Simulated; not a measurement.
# SnH$_{5}$OF: molecular dynamics (part 1 of 3)

The run: molecular dynamics of SnH$_{5}$OF. Method and program: RKS B3LYP-D4/def2-SVP.

It belongs to a series of runs on one base structure; here: dynamics from the highest image of the converged band. Figures and captions count atoms from 1; the log counts them from 0 in places.

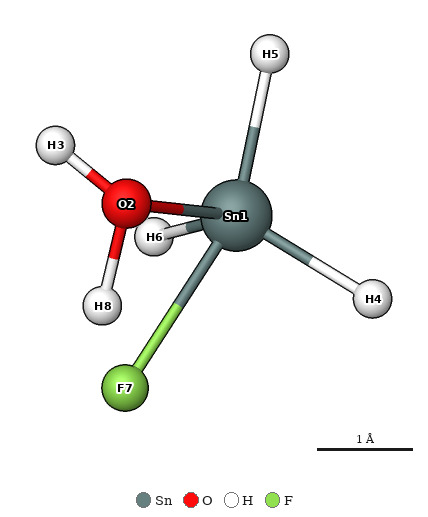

*The input geometry (ball-and-stick view, seen at a tilt; atoms are numbered from 1 in the order of the input). Sticks mark near contacts.*

Bond lengths as drawn: F–Sn 2.28 Å, H–O 0.97 to 1.15 Å, H–Sn 1.71 to 1.74 Å and O–Sn 2.19 Å.

## The input
```yaml
crystal:
  periodic: [false, false, false]
  atoms:
    - { symbol: Sn, position_ang: [0.063183, -0.139415, -0.115961] }
    - { symbol: O, position_ang: [0.132, -0.084195, 2.074997] }
    - { symbol: H, position_ang: [-0.711311, -0.120793, 2.547925] }
    - { symbol: H, position_ang: [1.606149, 0.257323, -0.7283] }
    - { symbol: H, position_ang: [-0.924087, 1.294312, -0.114537] }
    - { symbol: H, position_ang: [-0.872239, -1.373889, -0.850372] }
    - { symbol: F, position_ang: [1.042588, -1.850531, 1.031357] }
    - { symbol: H, position_ang: [0.628317, -1.10741, 1.879191] }
basis:
  gaussian: { orbitals: def2-SVP }
hamiltonian:
  xc: b3lyp
  dispersion: d4
md:
  timestep: 0.5
  n_steps: 200
  ensemble: nve
  temperature: 300.0
  initial_velocities: maxwell_boltzmann
  seed: 4895
```

Run on 2 threads of Arm Neoverse V2, 24 GiB of memory available, shared host.

Launch command:
```bash
dft run input.yaml --threads 2 --pin off --max-ram 3072MiB --backend cpu --events-out ev --progress --plain --runs-dir out
```

## What the program printed
```
Engine: dft, aarch64-unknown-linux-gnu
Functional definition: B3LYP
  parameter a0 = 0.2
  parameter ax = 0.72
  parameter ac = 0.81
  exchange = (1 - a0 - ax)*slater_x + ax*b88_x + a0*exact_x
  correlation = (1 - ac)*vwn_rpa_c + ac*lyp_c
921 factors; integrals over basis functions are off by at most 3.5e-4 eV
mean field evaluation 1: about -10669.5113 eV, gradient 5.5e1 eV
mean field evaluation 2: about -10659.3599 eV, gradient 9.2e1 eV
mean field evaluation 4: about -10674.4533 eV, gradient 6.1e0 eV
mean field evaluation 8: about -10674.5320 eV, gradient 3.8e-2 eV
mean field -10674.53204483 eV, -392.2818171898 hartree, gradient 4.4e-5 eV, S^2 0.000000; 0 other end points of the search recorded, 0 dependent functions left out
the calculation of the forces begins
reference -10674.53228842 eV, -392.2818261414 hartree; 22, 22 occupied and 57, 57 virtual orbitals, 921 factors
md step     0: t =     0.00 fs  T =   300.0 K  F+E_penalty+E_count = -10674.71919002 eV  E_kin = 0.232668 eV  conserved = -10674.48652202 eV  (24 SCF iters)
these checks for a lower state are left out or cut short: starts, cluster_reference, orbital_swaps, neighbouring_geometries, increment
921 factors; integrals over basis functions are off by at most 3.5e-4 eV
mean field evaluation 16: about -10674.5040 eV, gradient 3.9e-3 eV
mean field -10674.52510296 eV, -392.2815620807 hartree, gradient 1.6e-5 eV, S^2 0.000000; 0 other end points of the search recorded, 0 dependent functions left out
the calculation of the forces begins
reference -10674.52534625 eV, -392.2815710215 hartree; 22, 22 occupied and 57, 57 virtual orbitals, 921 factors
md step     1: t =     0.50 fs  T =   291.3 K  F+E_penalty+E_count = -10674.71225691 eV  E_kin = 0.225900 eV  conserved = -10674.48635722 eV  (29 SCF iters)
[... from here on the SCF iterations and repeated set-up lines of each step are left out, up to the last step ...]
md step     2: t =     1.00 fs  T =   268.6 K  F+E_penalty+E_count = -10674.69418731 eV  E_kin = 0.208315 eV  conserved = -10674.48587216 eV  (30 SCF iters)
md step     3: t =     1.50 fs  T =   241.3 K  F+E_penalty+E_count = -10674.67243943 eV  E_kin = 0.187125 eV  conserved = -10674.48531473 eV  (30 SCF iters)
md step     4: t =     2.00 fs  T =   219.7 K  F+E_penalty+E_count = -10674.65543583 eV  E_kin = 0.170398 eV  conserved = -10674.48503759 eV  (30 SCF iters)
md step     5: t =     2.50 fs  T =   209.1 K  F+E_penalty+E_count = -10674.64736205 eV  E_kin = 0.162158 eV  conserved = -10674.48520443 eV  (30 SCF iters)
md step     6: t =     3.00 fs  T =   206.5 K  F+E_penalty+E_count = -10674.64577425 eV  E_kin = 0.160135 eV  conserved = -10674.48563892 eV  (30 SCF iters)
md step     7: t =     3.50 fs  T =   203.9 K  F+E_penalty+E_count = -10674.64413936 eV  E_kin = 0.158139 eV  conserved = -10674.48600047 eV  (30 SCF iters)
md step     8: t =     4.00 fs  T =   194.4 K  F+E_penalty+E_count = -10674.63684774 eV  E_kin = 0.150776 eV  conserved = -10674.48607181 eV  (30 SCF iters)
md step     9: t =     4.50 fs  T =   176.3 K  F+E_penalty+E_count = -10674.62258858 eV  E_kin = 0.136728 eV  conserved = -10674.48586027 eV  (30 SCF iters)
md step    10: t =     5.00 fs  T =   153.3 K  F+E_penalty+E_count = -10674.60442981 eV  E_kin = 0.118920 eV  conserved = -10674.48551012 eV  (30 SCF iters)
md step    11: t =     5.50 fs  T =   132.2 K  F+E_penalty+E_count = -10674.58771814 eV  E_kin = 0.102537 eV  conserved = -10674.48518123 eV  (30 SCF iters)
md step    12: t =     6.00 fs  T =   119.4 K  F+E_penalty+E_count = -10674.57758829 eV  E_kin = 0.092602 eV  conserved = -10674.48498663 eV  (30 SCF iters)
md step    13: t =     6.50 fs  T =   118.8 K  F+E_penalty+E_count = -10674.57711934 eV  E_kin = 0.092137 eV  conserved = -10674.48498233 eV  (30 SCF iters)
md step    14: t =     7.00 fs  T =   130.5 K  F+E_penalty+E_count = -10674.58638439 eV  E_kin = 0.101208 eV  conserved = -10674.48517620 eV  (30 SCF iters)
md step    15: t =     7.50 fs  T =   150.6 K  F+E_penalty+E_count = -10674.60232142 eV  E_kin = 0.116793 eV  conserved = -10674.48552884 eV  (30 SCF iters)
md step    16: t =     8.00 fs  T =   172.1 K  F+E_penalty+E_count = -10674.61941040 eV  E_kin = 0.133463 eV  conserved = -10674.48594714 eV  (25 SCF iters)
md step    17: t =     8.50 fs  T =   186.9 K  F+E_penalty+E_count = -10674.63124247 eV  E_kin = 0.144964 eV  conserved = -10674.48627841 eV  (30 SCF iters)
md step    18: t =     9.00 fs  T =   189.0 K  F+E_penalty+E_count = -10674.63295161 eV  E_kin = 0.146602 eV  conserved = -10674.48635004 eV  (30 SCF iters)
md step    19: t =     9.50 fs  T =   177.6 K  F+E_penalty+E_count = -10674.62382686 eV  E_kin = 0.137755 eV  conserved = -10674.48607159 eV  (30 SCF iters)
md step    20: t =    10.00 fs  T =   158.5 K  F+E_penalty+E_count = -10674.60849709 eV  E_kin = 0.122934 eV  conserved = -10674.48556296 eV  (30 SCF iters)
md step    21: t =    10.50 fs  T =   141.5 K  F+E_penalty+E_count = -10674.59491972 eV  E_kin = 0.109769 eV  conserved = -10674.48515048 eV  (30 SCF iters)
md step    22: t =    11.00 fs  T =   134.5 K  F+E_penalty+E_count = -10674.58944576 eV  E_kin = 0.104315 eV  conserved = -10674.48513051 eV  (30 SCF iters)
md step    23: t =    11.50 fs  T =   137.9 K  F+E_penalty+E_count = -10674.59247090 eV  E_kin = 0.106978 eV  conserved = -10674.48549243 eV  (29 SCF iters)
md step    24: t =    12.00 fs  T =   145.2 K  F+E_penalty+E_count = -10674.59857715 eV  E_kin = 0.112646 eV  conserved = -10674.48593149 eV  (30 SCF iters)
md step    25: t =    12.50 fs  T =   148.1 K  F+E_penalty+E_count = -10674.60098914 eV  E_kin = 0.114853 eV  conserved = -10674.48613575 eV  (30 SCF iters)
md step    26: t =    13.00 fs  T =   142.2 K  F+E_penalty+E_count = -10674.59629490 eV  E_kin = 0.110285 eV  conserved = -10674.48600997 eV  (30 SCF iters)
md step    27: t =    13.50 fs  T =   129.5 K  F+E_penalty+E_count = -10674.58608888 eV  E_kin = 0.100426 eV  conserved = -10674.48566335 eV  (30 SCF iters)
md step    28: t =    14.00 fs  T =   116.3 K  F+E_penalty+E_count = -10674.57549157 eV  E_kin = 0.090214 eV  conserved = -10674.48527756 eV  (29 SCF iters)
md step    29: t =    14.50 fs  T =   110.1 K  F+E_penalty+E_count = -10674.57040352 eV  E_kin = 0.085401 eV  conserved = -10674.48500293 eV  (23 SCF iters)
md step    30: t =    15.00 fs  T =   116.3 K  F+E_penalty+E_count = -10674.57510932 eV  E_kin = 0.090187 eV  conserved = -10674.48492240 eV  (23 SCF iters)
md step    31: t =    15.50 fs  T =   136.4 K  F+E_penalty+E_count = -10674.59088091 eV  E_kin = 0.105824 eV  conserved = -10674.48505706 eV  (23 SCF iters)
md step    32: t =    16.00 fs  T =   167.9 K  F+E_penalty+E_count = -10674.61558853 eV  E_kin = 0.130212 eV  conserved = -10674.48537635 eV  (30 SCF iters)
md step    33: t =    16.50 fs  T =   204.2 K  F+E_penalty+E_count = -10674.64418726 eV  E_kin = 0.158385 eV  conserved = -10674.48580181 eV  (30 SCF iters, 3 dispersion substeps)
md step    34: t =    17.00 fs  T =   237.0 K  F+E_penalty+E_count = -10674.67003101 eV  E_kin = 0.183830 eV  conserved = -10674.48620117 eV  (25 SCF iters, 3 dispersion substeps)
md step    35: t =    17.50 fs  T =   258.7 K  F+E_penalty+E_count = -10674.68701253 eV  E_kin = 0.200607 eV  conserved = -10674.48640586 eV  (30 SCF iters, 3 dispersion substeps)
md step    36: t =    18.00 fs  T =   265.5 K  F+E_penalty+E_count = -10674.69218285 eV  E_kin = 0.205904 eV  conserved = -10674.48627881 eV  (30 SCF iters, 3 dispersion substeps)
md step    37: t =    18.50 fs  T =   260.3 K  F+E_penalty+E_count = -10674.68773051 eV  E_kin = 0.201895 eV  conserved = -10674.48583545 eV  (30 SCF iters, 3 dispersion substeps)
md step    38: t =    19.00 fs  T =   251.7 K  F+E_penalty+E_count = -10674.68054829 eV  E_kin = 0.195230 eV  conserved = -10674.48531821 eV  (30 SCF iters, 3 dispersion substeps)
md step    39: t =    19.50 fs  T =   249.4 K  F+E_penalty+E_count = -10674.67847451 eV  E_kin = 0.193400 eV  conserved = -10674.48507470 eV  (30 SCF iters, 3 dispersion substeps)
md step    40: t =    20.00 fs  T =   257.7 K  F+E_penalty+E_count = -10674.68515064 eV  E_kin = 0.199881 eV  conserved = -10674.48527002 eV  (30 SCF iters, 3 dispersion substeps)
md step    41: t =    20.50 fs  T =   273.2 K  F+E_penalty+E_count = -10674.69762369 eV  E_kin = 0.211891 eV  conserved = -10674.48573266 eV  (29 SCF iters, 3 dispersion substeps)
md step    42: t =    21.00 fs  T =   287.2 K  F+E_penalty+E_count = -10674.70884602 eV  E_kin = 0.222723 eV  conserved = -10674.48612344 eV  (29 SCF iters, 3 dispersion substeps)
md step    43: t =    21.50 fs  T =   292.0 K  F+E_penalty+E_count = -10674.71270220 eV  E_kin = 0.226484 eV  conserved = -10674.48621859 eV  (30 SCF iters, 3 dispersion substeps)
md step    44: t =    22.00 fs  T =   285.6 K  F+E_penalty+E_count = -10674.70749311 eV  E_kin = 0.221477 eV  conserved = -10674.48601633 eV  (29 SCF iters, 3 dispersion substeps)
md step    45: t =    22.50 fs  T =   271.4 K  F+E_penalty+E_count = -10674.69615690 eV  E_kin = 0.210503 eV  conserved = -10674.48565406 eV  (30 SCF iters, 3 dispersion substeps)
md step    46: t =    23.00 fs  T =   256.6 K  F+E_penalty+E_count = -10674.68426723 eV  E_kin = 0.198977 eV  conserved = -10674.48529005 eV  (30 SCF iters, 3 dispersion substeps)
md step    47: t =    23.50 fs  T =   248.2 K  F+E_penalty+E_count = -10674.67755319 eV  E_kin = 0.192511 eV  conserved = -10674.48504226 eV  (30 SCF iters, 3 dispersion substeps)
md step    48: t =    24.00 fs  T =   251.4 K  F+E_penalty+E_count = -10674.67996306 eV  E_kin = 0.194985 eV  conserved = -10674.48497813 eV  (30 SCF iters, 3 dispersion substeps)
md step    49: t =    24.50 fs  T =   267.4 K  F+E_penalty+E_count = -10674.69252353 eV  E_kin = 0.207403 eV  conserved = -10674.48512068 eV  (30 SCF iters, 3 dispersion substeps)
md step    50: t =    25.00 fs  T =   293.4 K  F+E_penalty+E_count = -10674.71296672 eV  E_kin = 0.227522 eV  conserved = -10674.48544496 eV  (30 SCF iters, 3 dispersion substeps)
md step    51: t =    25.50 fs  T =   322.8 K  F+E_penalty+E_count = -10674.73619260 eV  E_kin = 0.250331 eV  conserved = -10674.48586195 eV  (25 SCF iters, 3 dispersion substeps)
md step    52: t =    26.00 fs  T =   347.6 K  F+E_penalty+E_count = -10674.75576575 eV  E_kin = 0.269553 eV  conserved = -10674.48621274 eV  (30 SCF iters, 3 dispersion substeps)
md step    53: t =    26.50 fs  T =   361.2 K  F+E_penalty+E_count = -10674.76644684 eV  E_kin = 0.280136 eV  conserved = -10674.48631051 eV  (30 SCF iters, 3 dispersion substeps)
md step    54: t =    27.00 fs  T =   362.2 K  F+E_penalty+E_count = -10674.76700425 eV  E_kin = 0.280945 eV  conserved = -10674.48605889 eV  (30 SCF iters, 3 dispersion substeps)
md step    55: t =    27.50 fs  T =   355.8 K  F+E_penalty+E_count = -10674.76150390 eV  E_kin = 0.275919 eV  conserved = -10674.48558507 eV  (30 SCF iters, 3 dispersion substeps)
md step    56: t =    28.00 fs  T =   350.7 K  F+E_penalty+E_count = -10674.75722131 eV  E_kin = 0.271996 eV  conserved = -10674.48522522 eV  (30 SCF iters, 3 dispersion substeps)
md step    57: t =    28.50 fs  T =   353.7 K  F+E_penalty+E_count = -10674.75960792 eV  E_kin = 0.274340 eV  conserved = -10674.48526760 eV  (30 SCF iters, 3 dispersion substeps)
md step    58: t =    29.00 fs  T =   364.1 K  F+E_penalty+E_count = -10674.76809038 eV  E_kin = 0.282414 eV  conserved = -10674.48567622 eV  (29 SCF iters, 3 dispersion substeps)
md step    59: t =    29.50 fs  T =   374.5 K  F+E_penalty+E_count = -10674.77658180 eV  E_kin = 0.290454 eV  conserved = -10674.48612778 eV  (30 SCF iters, 3 dispersion substeps)
md step    60: t =    30.00 fs  T =   376.3 K  F+E_penalty+E_count = -10674.77819118 eV  E_kin = 0.291877 eV  conserved = -10674.48631433 eV  (29 SCF iters, 3 dispersion substeps)
md step    61: t =    30.50 fs  T =   365.8 K  F+E_penalty+E_count = -10674.76987868 eV  E_kin = 0.283724 eV  conserved = -10674.48615505 eV  (29 SCF iters, 3 dispersion substeps)
md step    62: t =    31.00 fs  T =   345.7 K  F+E_penalty+E_count = -10674.75386825 eV  E_kin = 0.268098 eV  conserved = -10674.48576994 eV  (29 SCF iters, 3 dispersion substeps)
md step    63: t =    31.50 fs  T =   323.2 K  F+E_penalty+E_count = -10674.73598848 eV  E_kin = 0.250645 eV  conserved = -10674.48534351 eV  (29 SCF iters, 3 dispersion substeps)
md step    64: t =    32.00 fs  T =   306.7 K  F+E_penalty+E_count = -10674.72286259 eV  E_kin = 0.237836 eV  conserved = -10674.48502685 eV  (30 SCF iters, 3 dispersion substeps)
md step    65: t =    32.50 fs  T =   302.5 K  F+E_penalty+E_count = -10674.71949481 eV  E_kin = 0.234589 eV  conserved = -10674.48490545 eV  (30 SCF iters, 3 dispersion substeps)
md step    66: t =    33.00 fs  T =   313.1 K  F+E_penalty+E_count = -10674.72783918 eV  E_kin = 0.242834 eV  conserved = -10674.48500563 eV  (30 SCF iters, 3 dispersion substeps)
md step    67: t =    33.50 fs  T =   336.6 K  F+E_penalty+E_count = -10674.74634311 eV  E_kin = 0.261041 eV  conserved = -10674.48530248 eV  (30 SCF iters, 3 dispersion substeps)
md step    68: t =    34.00 fs  T =   367.0 K  F+E_penalty+E_count = -10674.77036325 eV  E_kin = 0.284644 eV  conserved = -10674.48571893 eV  (25 SCF iters, 3 dispersion substeps)
md step    69: t =    34.50 fs  T =   396.3 K  F+E_penalty+E_count = -10674.79346309 eV  E_kin = 0.307345 eV  conserved = -10674.48611806 eV  (30 SCF iters, 3 dispersion substeps)
md step    70: t =    35.00 fs  T =   416.9 K  F+E_penalty+E_count = -10674.80963419 eV  E_kin = 0.323315 eV  conserved = -10674.48631954 eV  (30 SCF iters, 3 dispersion substeps)
md step    71: t =    35.50 fs  T =   425.4 K  F+E_penalty+E_count = -10674.81607367 eV  E_kin = 0.329892 eV  conserved = -10674.48618175 eV  (30 SCF iters, 3 dispersion substeps)
md step    72: t =    36.00 fs  T =   424.8 K  F+E_penalty+E_count = -10674.81519222 eV  E_kin = 0.329450 eV  conserved = -10674.48574228 eV  (30 SCF iters, 3 dispersion substeps)
md step    73: t =    36.50 fs  T =   423.6 K  F+E_penalty+E_count = -10674.81381285 eV  E_kin = 0.328524 eV  conserved = -10674.48528845 eV  (30 SCF iters, 3 dispersion substeps)
md step    74: t =    37.00 fs  T =   430.1 K  F+E_penalty+E_count = -10674.81876121 eV  E_kin = 0.333579 eV  conserved = -10674.48518249 eV  (29 SCF iters, 3 dispersion substeps)
md step    75: t =    37.50 fs  T =   446.2 K  F+E_penalty+E_count = -10674.83155156 eV  E_kin = 0.346024 eV  conserved = -10674.48552794 eV  (30 SCF iters, 3 dispersion substeps)
md step    76: t =    38.00 fs  T =   465.3 K  F+E_penalty+E_count = -10674.84690126 eV  E_kin = 0.360843 eV  conserved = -10674.48605846 eV  (30 SCF iters, 3 dispersion substeps)
md step    77: t =    38.50 fs  T =   477.4 K  F+E_penalty+E_count = -10674.85661590 eV  E_kin = 0.370220 eV  conserved = -10674.48639632 eV  (30 SCF iters, 3 dispersion substeps)
md step    78: t =    39.00 fs  T =   475.6 K  F+E_penalty+E_count = -10674.85522344 eV  E_kin = 0.368864 eV  conserved = -10674.48635959 eV  (30 SCF iters, 3 dispersion substeps)
md step    79: t =    39.50 fs  T =   460.2 K  F+E_penalty+E_count = -10674.84289829 eV  E_kin = 0.356879 eV  conserved = -10674.48601879 eV  (29 SCF iters, 3 dispersion substeps)
md step    80: t =    40.00 fs  T =   437.2 K  F+E_penalty+E_count = -10674.82461141 eV  E_kin = 0.339046 eV  conserved = -10674.48556571 eV  (30 SCF iters, 3 dispersion substeps)
md step    81: t =    40.50 fs  T =   415.3 K  F+E_penalty+E_count = -10674.80727984 eV  E_kin = 0.322100 eV  conserved = -10674.48517948 eV  (30 SCF iters, 3 dispersion substeps)
md step    82: t =    41.00 fs  T =   402.2 K  F+E_penalty+E_count = -10674.79692951 eV  E_kin = 0.311956 eV  conserved = -10674.48497331 eV  (30 SCF iters, 3 dispersion substeps)
md step    83: t =    41.50 fs  T =   402.1 K  F+E_penalty+E_count = -10674.79682144 eV  E_kin = 0.311829 eV  conserved = -10674.48499278 eV  (24 SCF iters, 3 dispersion substeps)
md step    84: t =    42.00 fs  T =   414.5 K  F+E_penalty+E_count = -10674.80665976 eV  E_kin = 0.321431 eV  conserved = -10674.48522858 eV  (30 SCF iters, 3 dispersion substeps)
md step    85: t =    42.50 fs  T =   434.7 K  F+E_penalty+E_count = -10674.82274419 eV  E_kin = 0.337126 eV  conserved = -10674.48561773 eV  (26 SCF iters, 3 dispersion substeps)
md step    86: t =    43.00 fs  T =   455.2 K  F+E_penalty+E_count = -10674.83904258 eV  E_kin = 0.353008 eV  conserved = -10674.48603447 eV  (30 SCF iters, 3 dispersion substeps)
md step    87: t =    43.50 fs  T =   468.0 K  F+E_penalty+E_count = -10674.84926342 eV  E_kin = 0.362968 eV  conserved = -10674.48629568 eV  (30 SCF iters, 3 dispersion substeps)
md step    88: t =    44.00 fs  T =   468.7 K  F+E_penalty+E_count = -10674.84973699 eV  E_kin = 0.363514 eV  conserved = -10674.48622275 eV  (30 SCF iters, 3 dispersion substeps)
md step    89: t =    44.50 fs  T =   459.3 K  F+E_penalty+E_count = -10674.84203083 eV  E_kin = 0.356247 eV  conserved = -10674.48578355 eV  (29 SCF iters, 3 dispersion substeps)
md step    90: t =    45.00 fs  T =   448.6 K  F+E_penalty+E_count = -10674.83317367 eV  E_kin = 0.347954 eV  conserved = -10674.48521945 eV  (30 SCF iters, 3 dispersion substeps)
md step    91: t =    45.50 fs  T =   447.3 K  F+E_penalty+E_count = -10674.83182703 eV  E_kin = 0.346875 eV  conserved = -10674.48495166 eV  (29 SCF iters, 3 dispersion substeps)
md step    92: t =    46.00 fs  T =   460.1 K  F+E_penalty+E_count = -10674.84202588 eV  E_kin = 0.356798 eV  conserved = -10674.48522791 eV  (29 SCF iters, 3 dispersion substeps)
md step    93: t =    46.50 fs  T =   481.9 K  F+E_penalty+E_count = -10674.85959025 eV  E_kin = 0.373722 eV  conserved = -10674.48586792 eV  (29 SCF iters, 3 dispersion substeps)
md step    94: t =    47.00 fs  T =   500.7 K  F+E_penalty+E_count = -10674.87475245 eV  E_kin = 0.388317 eV  conserved = -10674.48643530 eV  (29 SCF iters, 3 dispersion substeps)
md step    95: t =    47.50 fs  T =   505.4 K  F+E_penalty+E_count = -10674.87860824 eV  E_kin = 0.391992 eV  conserved = -10674.48661621 eV  (28 SCF iters, 3 dispersion substeps)
md step    96: t =    48.00 fs  T =   492.0 K  F+E_penalty+E_count = -10674.86798516 eV  E_kin = 0.381597 eV  conserved = -10674.48638771 eV  (28 SCF iters, 3 dispersion substeps)
md step    97: t =    48.50 fs  T =   464.4 K  F+E_penalty+E_count = -10674.84606181 eV  E_kin = 0.360141 eV  conserved = -10674.48592112 eV  (29 SCF iters, 3 dispersion substeps)
md step    98: t =    49.00 fs  T =   431.3 K  F+E_penalty+E_count = -10674.81991089 eV  E_kin = 0.334488 eV  conserved = -10674.48542327 eV  (29 SCF iters, 3 dispersion substeps)
md step    99: t =    49.50 fs  T =   402.6 K  F+E_penalty+E_count = -10674.79728274 eV  E_kin = 0.312231 eV  conserved = -10674.48505126 eV  (29 SCF iters, 3 dispersion substeps)
md step   100: t =    50.00 fs  T =   385.7 K  F+E_penalty+E_count = -10674.78404306 eV  E_kin = 0.299147 eV  conserved = -10674.48489626 eV  (29 SCF iters, 3 dispersion substeps)
md step   101: t =    50.50 fs  T =   383.8 K  F+E_penalty+E_count = -10674.78264225 eV  E_kin = 0.297651 eV  conserved = -10674.48499145 eV  (29 SCF iters, 3 dispersion substeps)
md step   102: t =    51.00 fs  T =   394.9 K  F+E_penalty+E_count = -10674.79157754 eV  E_kin = 0.306267 eV  conserved = -10674.48531044 eV  (29 SCF iters, 3 dispersion substeps)
md step   103: t =    51.50 fs  T =   412.8 K  F+E_penalty+E_count = -10674.80587599 eV  E_kin = 0.320122 eV  conserved = -10674.48575424 eV  (25 SCF iters, 3 dispersion substeps)
```

Time and hardware: the B3LYP-D4/def2-SVP dynamics run behind this (8 atoms in its input) took 5.3 min of wall time on 2 threads of Arm Neoverse V2. The machine was shared, and the program was a development build.
